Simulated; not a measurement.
A series of calculations on CO$_{4}$

## 1. Relaxation

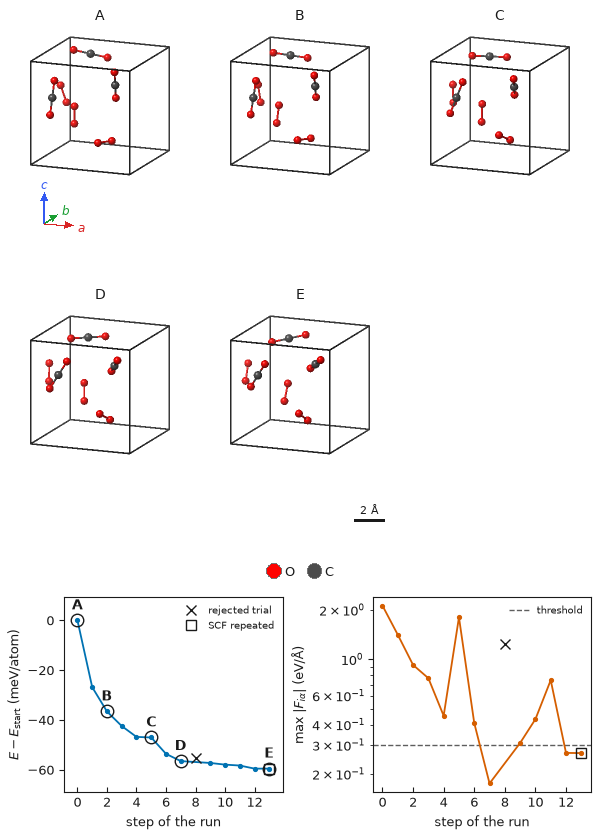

Frames of a relaxation of an amorphous cell of composition CO4, marked on the history of the run. The picture is a ball-and-stick view of the cell of the calculation, seen slightly off an axis.

The cell holds 3 O2 + 3 CO2. The run prepares the start of a later molecular dynamics calculation, from a guessed geometry.

All numbers below come from an electronic-structure code, DFT PBE-D3(BJ), scalar-relativistic, plane waves, PAW.

The input:
```yaml
crystal:
  lattice:
    - [7.197762, 0.0, 0.0]
    - [0.0, 7.197762, 0.0]
    - [0.0, 0.0, 7.197762]
  atoms:
    - { symbol: O, position: [0.2776915, 0.4128385, 0.4956015], spin: 1.0 }
    - { symbol: O, position: [0.2699942, 0.4276425, 0.3233043], spin: 1.0 }
    - { symbol: O, position: [0.0214341, 0.7015993, 0.6074619], spin: 1.0 }
    - { symbol: O, position: [0.0737647, 0.718393, 0.4433149], spin: 1.0 }
    - { symbol: O, position: [0.6512134, 0.0724578, 0.256578], spin: 1.0 }
    - { symbol: O, position: [0.7291494, 0.2267655, 0.2476417], spin: 1.0 }
    - { symbol: C, position: [0.7594568, 0.2360659, 0.7869142] }
    - { symbol: O, position: [0.7828235, 0.1608813, 0.9304985] }
    - { symbol: O, position: [0.7360902, 0.3112505, 0.6433299] }
    - { symbol: C, position: [0.361617, 0.6082328, 0.9658075] }
    - { symbol: O, position: [0.5068826, 0.6731418, 0.927079] }
    - { symbol: O, position: [0.2163513, 0.5433237, 1.004536] }
    - { symbol: C, position: [0.1896883, 0.0723705, 0.6489277] }
    - { symbol: O, position: [0.1770947, 0.0496231, 0.4872517] }
    - { symbol: O, position: [0.202282, 0.095118, 0.8106037] }
magnetization:
  spin_polarized: true
basis:
  ecutwfc: 420.0
kpoints:
  mp_grid: { grid: [1, 1, 1] }
hamiltonian:
  xc: pbe
  dispersion: d3bj
scf:
  occupations: { method: fermi_dirac, width: 0.02 }
  lower_state_search: "off"
relax:
  f_tol: 0.3
  max_steps: 15
  adjacent_minimum: "off"
```

Launched with:
```bash
dft run input.yaml --threads 1 --pin off --max-ram 3072MiB --backend cpu --events-out ev --progress --plain --runs-dir out
```

Q: What happens along the run?

A: The largest move is that of O4, 1.41 Å along [−3 −1 0]. Largest moves by element: O 1.41 Å, C 0.42 Å. The cell stays as it was. Near-neighbour distances that change, for instance: O1–O2 1.246 → 1.220 Å, C10–O11 1.179 → 1.170 Å. Over 11 accepted moves (13 points after the start) the energy falls by 59.5 meV per atom. Largest force component: 2.1 eV/Å at the start, 0.27 eV/Å at the end. The line search rejected the trial step at point 8 of the run, counted from 0. 1 step only repeated the SCF at the same geometry. The forces were under the threshold at step 7 (counted from 0), but the run went on from there. The run took 48 s on 1 thread of Arm Neoverse V2, on a shared host, peak memory 0.45 GiB. From step 0 to 2: O4 moves most (0.39 Å), energy −36.5 meV per atom. From step 2 to 5: O15 moves most (0.52 Å), energy −10.4 meV per atom. From step 5 to 7: O1 moves most (0.39 Å), energy −9.5 meV per atom. From step 7 to 13: O atoms move most (0.38 Å), energy −3.0 meV per atom.

| step | E − E(0), meV/atom | largest force component, eV/Å | note |
| --- | --- | --- | --- |
| 0 | 0.00 | 2.1225 |  |
| 1 | -26.78 | 1.4113 |  |
| 2 | -36.54 | 0.9235 |  |
| 3 | -42.38 | 0.7668 |  |
| 4 | -46.73 | 0.4527 |  |
| 5 | -46.98 | 1.8011 |  |
| 6 | -53.54 | 0.4087 |  |
| 7 | -56.46 | 0.1751 |  |
| 8 | -55.03 | 1.2464 | rejected |
| 9 | -57.20 | 0.3090 |  |
| 10 | -57.87 | 0.4316 |  |
| 11 | -58.23 | 0.7456 |  |
| 12 | -59.47 | 0.2687 |  |
| 13 | -59.47 | 0.2682 | same geometry, SCF repeated |

Limits of the set-up: the periodic images lie only 7.2 Å apart, so the values are limited by the cell's size.

## 2. Dynamics

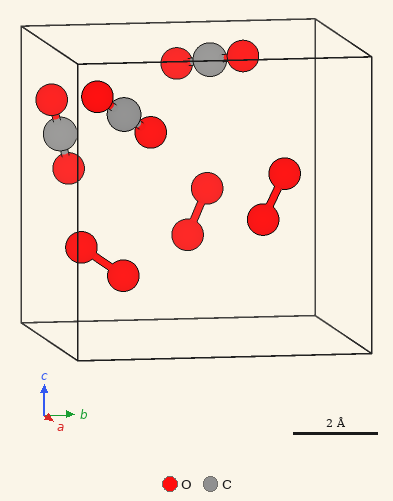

Starting frame of a dynamics run of a periodic cell with 3 O2 + 3 CO2 at 1.015 g/cm³. A ball-and-stick model of the simulation cell, seen slightly off an axis.

The calculation used an electronic-structure code, DFT PBE-D3(BJ), scalar-relativistic, plane waves, PAW.

Input
```yaml
crystal:
  lattice:
    - [7.197762, 0.0, 0.0]
    - [0.0, 7.197762, 0.0]
    - [0.0, 0.0, 7.197762]
  atoms:
    - { symbol: O, position: [0.3518494, 0.56481658, 0.48472596], spin: 0.56 }
    - { symbol: O, position: [0.34260211, 0.50011258, 0.32834497], spin: 0.56 }
    - { symbol: O, position: [-0.11403094, 0.72579113, 0.59837152], spin: 0.56 }
    - { symbol: O, position: [-0.11010959, 0.6518094, 0.44597204], spin: 0.56 }
    - { symbol: O, position: [0.6592925, 0.07766834, 0.33703369], spin: 0.55 }
    - { symbol: O, position: [0.69264723, 0.21380519, 0.24232974], spin: 0.56 }
    - { symbol: C, position: [0.77794159, 0.19992411, 0.79685722] }
    - { symbol: O, position: [0.87273282, 0.09104726, 0.87145925] }
    - { symbol: O, position: [0.68311878, 0.30895407, 0.7219586] }
    - { symbol: C, position: [0.35873301, 0.57271618, 0.91898678] }
    - { symbol: O, position: [0.49340213, 0.65939914, 0.94638823] }
    - { symbol: O, position: [0.22368713, 0.48607517, 0.89107393] }
    - { symbol: C, position: [0.24104226, 0.08602974, 0.66533353] }
    - { symbol: O, position: [0.15201361, 0.13182533, 0.53668386] }
    - { symbol: O, position: [0.33061166, 0.03972997, 0.79333116] }
magnetization:
  spin_polarized: true
basis:
  ecutwfc: 420.0
kpoints:
  mp_grid: { grid: [1, 1, 1] }
hamiltonian:
  xc: pbe
  dispersion: d3bj
scf:
  occupations: { method: fermi_dirac, width: 0.02 }
  lower_state_search: "off"
md:
  timestep: 1
  n_steps: 260
  ensemble: nvt_langevin
  temperature: 250.0
  initial_velocities: maxwell_boltzmann
  seed: 622382
  friction: 0.02
```

Command:
```bash
dft run input.yaml --threads 1 --pin off --max-ram 3072MiB --backend cpu --events-out ev --progress --plain --runs-dir out
```

Predict how the run goes.

The mean temperature in the second half is 240 K (standard deviation 61 K). The potential energy in the second half lies on average 18.6 meV per atom above the first frame. In the second half of the run the atoms are, in the root-mean-square, this far from where they began (common drift taken out): O 0.57 Å, C 0.27 Å. The heavy atoms stay within a fraction of a molecule's size of their starting places; so short a run doesn't tell a liquid from a solid.

Along the run (each row but the first and the last is the mean over the interval that it begins):

| time (fs) | potential energy (meV/atom) | T (K) |
| --- | --- | --- |
| 0.0 | 0.0 | 233 |
| 32.0 | 12.5 | 278 |
| 64.0 | 21.7 | 279 |
| 96.0 | 21.0 | 245 |
| 128.0 | 16.7 | 167 |
| 160.0 | 16.9 | 209 |
| 192.0 | 18.9 | 299 |
| 224.0 | 22.2 | 281 |
| 256.0 | 14.4 | 255 |

The paths of the atoms:

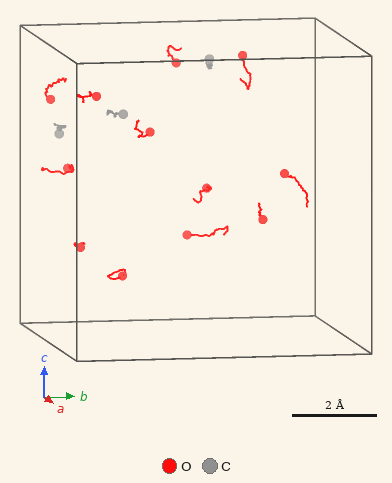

Limits of the set-up: the periodic images lie only 7.2 Å apart, so the values are limited by the cell's size.

Cost: 16 min on 1 thread of Arm Neoverse V2 (shared host), peak memory 0.48 GiB.

## 3. Dynamics

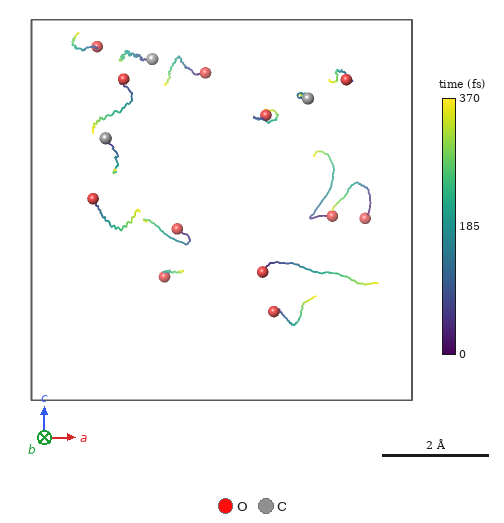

First-principles dynamics of a periodic cell with 3 O2 + 3 CO2 at 1.015 g/cm³, 370 fs long. It starts from the last geometry of an earlier run, with fresh velocities. Lines trace each atom's path, coloured by time; spheres stand at the starting positions. Seen along the b axis in the simulation cell.

The calculation used DFT PBE-D3(BJ), scalar-relativistic, plane waves, PAW. Set-up: plane-wave cutoff 420 eV; k-point mesh 1 × 1 × 1; Fermi-Dirac smearing 0.02 eV; spin collinear; Langevin thermostat (NVT); set temperature 250 K; time step 1 fs; friction 0.005 per fs.

> What do the traces tell about the motion?

In the second half of the run the atoms are, in the root-mean-square, this far from where they began (common drift taken out): O 1.00 Å, C 0.61 Å. The heavy atoms stay within a fraction of a molecule's size of their starting places; so short a run doesn't tell a liquid from a solid. Over the second half the temperature averages 246 K (spread ±40 K). The potential energy in the second half lies on average 4.7 meV per atom above the first frame.

Limits of the set-up: the periodic images lie only 7.2 Å apart, so the values are limited by the cell's size.

Cost: 22 min on 1 thread of Arm Neoverse V2, with other jobs on the host, peak memory 0.49 GiB.
